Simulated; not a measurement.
# Electrostatic potential of SiC (10-10), 8 units

SiC (10-10), 8 units between vacuum on both sides (PBEsol, 8 × 6 k-points in the plane). The curve is the electrostatic potential energy of an electron, averaged over planes parallel to the surface; zero is the valence edge.

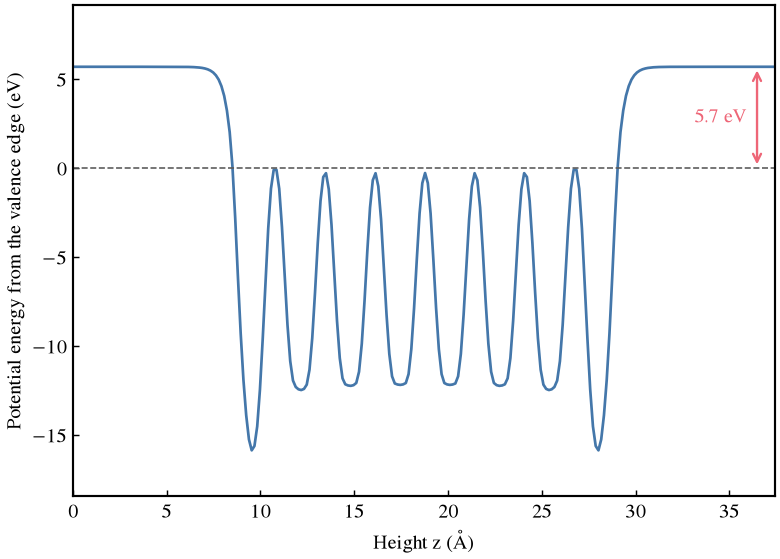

Away from the layers the potential is flat, and its height above the valence edge is the ionisation energy: 5.7 eV on both faces. Near the atoms the curve depends on how their cores are smoothed; only its flat parts count here. PBEsol puts the valence edge too high as a rule, so measured ionisation energies tend to be larger. The sheet is a model: the run doesn't tell whether it can be made.

Values given without a source come from calculations.

Run time: 64 s on 4 threads of Arm Neoverse V1, shared host (SCF and DOS, PBEsol, SiC, 32 atoms, k-mesh 8×6×1, cutoff 420 eV).
